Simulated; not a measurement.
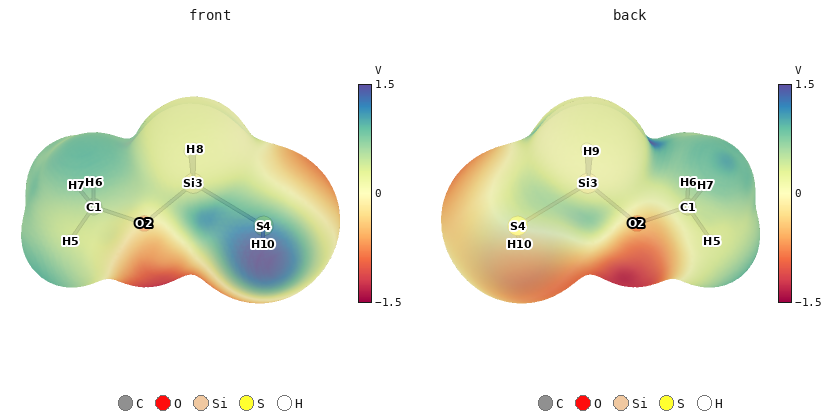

Figure. CH6OSSi (SMILES CO[SiH2]S). The molecular electrostatic potential painted on the density surface at 0.002 e/bohr³, seen from the front and from behind; the colour scale runs from red (negative) to blue (positive).

Geometry: PBE0-D4/def2-TZVP.

Theory: RKS PBE0-D4/def2-TZVPP.

```xyz
10

C     0.3486    1.5781   -0.4381
O    -0.4874    0.5446    0.0334
Si   -0.0834   -1.0395   -0.0822
S    -1.4661   -2.2157    1.0120
H    -0.0581    2.5290   -0.0910
H     1.3716    1.4771   -0.0570
H     0.3836    1.5939   -1.5329
H     1.3030   -1.2148    0.4281
H    -0.1761   -1.5348   -1.4797
H    -1.0526   -1.7691    2.2102
```

Where is the surface potential most negative and most positive?

The most negative region (about −1.3 V) lies over O2, the most positive (about +1.4 V) over Si3 and H10. O2 is a likely acceptor of a hydrogen bond.

Cost: the PBE0-D4/def2-TZVPP single point behind this (10 atoms in its input) took 3.6 s of wall time on 2 threads of AMD EPYC 7R13. The host was shared, and the program was a development build.
